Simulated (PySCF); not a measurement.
**What a change does: NMR shielding calculation on C₅H₅NO**

System: C₅H₅NO (3-Hydroxypyridine), SMILES Oc1cccnc1.
Method of run A: GIAO wB97X-D/pcSseg-1 NMR shielding, non-relativistic, IEF-PCM chloroform (PySCF 2.14.0).

The geometry comes from this level: PBE0-D3(BJ)/def2-SVP. Text and figures count atoms from 1; the logs count them from 0 in places.

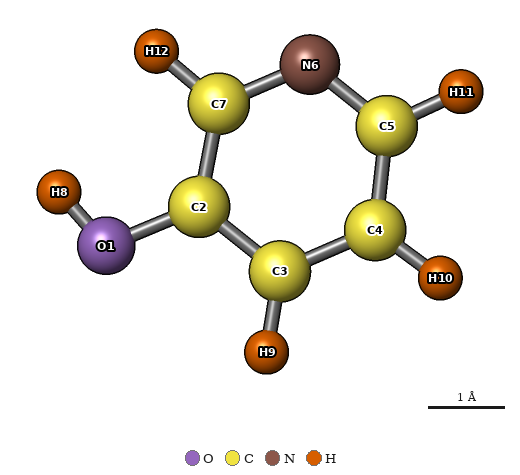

The structure (ball-and-stick view, seen on its broad side; atoms are numbered from 1 in the order of the input). Bond lengths as drawn: C–C 1.39 to 1.40 Å, C–H 1.09 to 1.10 Å, C–N 1.33 Å, C–O 1.35 Å and H–O 0.96 Å.

## Input file, run A
```
{"job": {"kind": "nmr", "xc": "wB97X-D", "basis": "pcSseg-1", "solvent": "chloroform", "pop": false}, "charge": 0, "multiplicity": 1}
O      2.071063     0.560595    -0.336321
C      0.820646     0.116515    -0.111312
C     -0.260192     0.948337    -0.411774
C     -1.543673     0.472880    -0.172608
C     -1.706992    -0.809402     0.355384
N     -0.679189    -1.602324     0.641828
C      0.547289    -1.153117     0.415180
H      2.702756    -0.121498    -0.081858
H     -0.074623     1.942561    -0.823256
H     -2.414901     1.092989    -0.394473
H     -2.707906    -1.207644     0.552911
H      1.380907    -1.827549     0.659846
```

The first line tells a small driver script what to run in PySCF; the rest is the geometry in Å.

Launched with:
```bash
OMP_NUM_THREADS=1 python <driver script> task.json out
```

Hardware: 1 CPU thread, shared host.

## Output (run A)
```
coarse grid: 10680 points
cycle   1  E = -323.2381885538  dE =  1.529e+00  |g| = 5.972e-01  |ddm| = 3.337e+00
cycle   2  E = -323.2408625415  dE = -2.674e-03  |g| = 6.437e-01  |ddm| = 9.059e-01
cycle   3  E = -323.3100722256  dE = -6.921e-02  |g| = 5.003e-02  |ddm| = 4.220e-01
cycle   4  E = -323.3106536969  dE = -5.815e-04  |g| = 1.847e-02  |ddm| = 6.854e-02
cycle   5  E = -323.3107377805  dE = -8.408e-05  |g| = 6.548e-03  |ddm| = 2.635e-02
cycle   6  E = -323.3107503241  dE = -1.254e-05  |g| = 1.349e-03  |ddm| = 8.504e-03
cycle   7  E = -323.3107512101  dE = -8.860e-07  |g| = 6.206e-04  |ddm| = 2.743e-03
final grid: 105104 points
cycle   8  E = -323.3632610518  dE = -1.184e-04  |g| = 4.318e-03  |ddm| = 3.893e-02
cycle   9  E = -323.3632629267  dE = -1.875e-06  |g| = 4.060e-03  |ddm| = 8.304e-03
cycle  10  E = -323.3632661345  dE = -3.208e-06  |g| = 6.616e-04  |ddm| = 3.150e-03
cycle  11  E = -323.3632662486  dE = -1.140e-07  |g| = 2.871e-04  |ddm| = 1.069e-03
cycle  12  E = -323.3632662728  dE = -2.423e-08  |g| = 4.245e-05  |ddm| = 3.844e-04
cycle  13  E = -323.3632662743  dE = -1.478e-09  |g| = 2.448e-05  |ddm| = 1.289e-04
cycle  14  E = -323.3632662746  dE = -3.004e-10  |g| = 8.201e-06  |ddm| = 4.655e-05
converged SCF energy = -323.3632662746

GIAO shielding tensors (ppm)
atom      isotropic    diamagn.    paramagn.     s11        s22        s33       span
  0 O      234.435     390.829    -156.394    193.114    253.268    256.923     63.809
  1 C       24.779     256.187    -231.408    -73.474     19.655    128.155    201.629
  2 C       56.049     252.726    -196.677    -36.309     33.729    170.727    207.036
  3 C       52.796     257.071    -204.275    -62.886     46.564    174.710    237.596
  4 C       36.459     251.865    -215.406    -71.501     32.643    148.234    219.736
  5 N      -90.340     332.606    -422.946   -389.908   -177.335    296.224    686.131
  6 C       43.149     253.984    -210.835    -47.021     45.436    131.033    178.054
  7 H       26.689      31.405      -4.716     18.378     24.709     36.980     18.602
  8 H       23.859      30.324      -6.464     20.468     23.781     27.330      6.861
  9 H       23.920      30.102      -6.182     21.238     23.470     27.052      5.814
 10 H       23.028      28.842      -5.814     19.341     23.399     26.345      7.004
 11 H       23.093      30.413      -7.320     19.101     22.832     27.346      8.245
```

For run B the input was changed thus:
```diff
-"xc": "wB97X-D"
+"xc": "WP04"
```

Predict how the results change.

The total energies belong to different methods, so their difference says nothing on which is more stable or more accurate. The HOMO goes from −8.70 to −8.09 eV. The LUMO goes from 0.91 to −2.95 eV. The dipole moment goes from 1.70 to 1.64 D. Of all shieldings, the largest change is that of O1, by −16.6 ppm. The functional changes from wB97X-D to WP04. Exact exchange removes part of the self-interaction error of semilocal functionals, which pushes filled and empty levels apart. The SCF takes 15 iterations against 14.

## Output (run B)
```
coarse grid: 10680 points
cycle   1  E = -330.6002201372  dE =  1.177e+00  |g| = 9.075e-01  |ddm| = 3.438e+00
cycle   2  E = -330.3947118550  dE =  2.055e-01  |g| = 1.380e+00  |ddm| = 1.747e+00
cycle   3  E = -330.7435053531  dE = -3.488e-01  |g| = 2.042e-01  |ddm| = 1.139e+00
cycle   4  E = -330.7525397989  dE = -9.034e-03  |g| = 4.812e-02  |ddm| = 1.805e-01
cycle   5  E = -330.7529831473  dE = -4.433e-04  |g| = 2.174e-02  |ddm| = 4.726e-02
cycle   6  E = -330.7530852694  dE = -1.021e-04  |g| = 7.449e-03  |ddm| = 2.298e-02
cycle   7  E = -330.7530970914  dE = -1.182e-05  |g| = 2.624e-03  |ddm| = 7.348e-03
cycle   8  E = -330.7530987412  dE = -1.650e-06  |g| = 2.904e-04  |ddm| = 2.230e-03
final grid: 105104 points
cycle   9  E = -330.8264244615  dE = -4.400e-05  |g| = 7.279e-03  |ddm| = 3.758e-02
cycle  10  E = -330.8264138605  dE =  1.060e-05  |g| = 1.035e-02  |ddm| = 1.470e-02
cycle  11  E = -330.8264365265  dE = -2.267e-05  |g| = 1.761e-03  |ddm| = 8.678e-03
cycle  12  E = -330.8264371436  dE = -6.170e-07  |g| = 2.586e-04  |ddm| = 1.464e-03
cycle  13  E = -330.8264371485  dE = -4.984e-09  |g| = 2.145e-04  |ddm| = 3.847e-04
cycle  14  E = -330.8264371600  dE = -1.148e-08  |g| = 3.094e-05  |ddm| = 1.935e-04
cycle  15  E = -330.8264371602  dE = -1.584e-10  |g| = 1.497e-05  |ddm| = 2.796e-05
converged SCF energy = -330.8264371602

GIAO shielding tensors (ppm)
atom      isotropic    diamagn.    paramagn.     s11        s22        s33       span
  0 O      217.829     392.252    -174.423    172.463    239.075    241.950     69.487
  1 C       13.341     257.307    -243.966    -79.237      5.552    113.708    192.945
  2 C       44.932     253.274    -208.341    -45.590     22.055    158.332    203.922
  3 C       42.386     256.916    -214.530    -69.680     35.396    161.444    231.124
  4 C       25.064     252.786    -227.722    -81.637     21.677    135.151    216.788
  5 N      -96.629     331.536    -428.165   -385.353   -180.058    275.525    660.879
  6 C       31.527     255.313    -223.786    -57.757     32.819    119.519    177.276
  7 H       26.674      31.421      -4.747     18.664     24.899     36.458     17.793
  8 H       24.395      30.906      -6.510     21.074     24.150     27.962      6.888
  9 H       24.436      30.462      -6.026     21.757     23.984     27.567      5.810
 10 H       23.479      28.979      -5.501     19.961     23.663     26.813      6.852
 11 H       23.595      30.826      -7.231     19.730     23.192     27.863      8.134
```

## The two runs side by side

```csv
quantity,run A,run B
outcome,converged,converged
total energy (hartree),−323.363266,−330.826437
HOMO (eV),−8.70,−8.09
LUMO (eV),0.91,−2.95
dipole moment (D),1.70,1.64
shielding of O1 (ppm),234.4,217.8
shielding of C2 (ppm),24.8,13.3
shielding of C3 (ppm),56.0,44.9
shielding of C4 (ppm),52.8,42.4
shielding of C5 (ppm),36.5,25.1
shielding of N6 (ppm),−90.3,−96.6
shielding of C7 (ppm),43.1,31.5
SCF iterations,14,15
basis functions,144,144
wall time (shared host),40 s,33 s
```
